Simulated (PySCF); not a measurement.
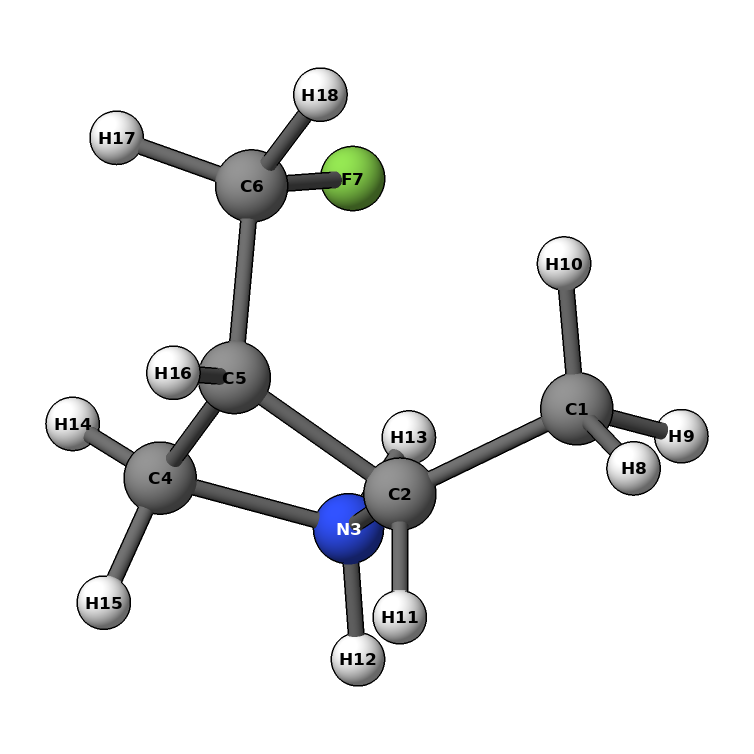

The questions are on isotropic NMR shieldings of the C atoms. State: charge +1, singlet. Geometry: a frame of a GFN2-xTB molecular-dynamics simulation, not a minimum. Properties computed with GIAO PBE0/pcSseg-1 NMR shielding, non-relativistic, gas phase (PySCF 2.14.0).

Give the isotropic NMR shieldings of the C atoms atom by atom.

```
atom  σ (ppm)
  C1    161.9
  C2    109.2
  C4    127.3
  C5    141.5
  C6     95.6
```

Timing: the PBE0/pcSseg-1 NMR shielding run behind this (18 atoms in its input) took 55 s of wall time on one thread (processor not recorded).
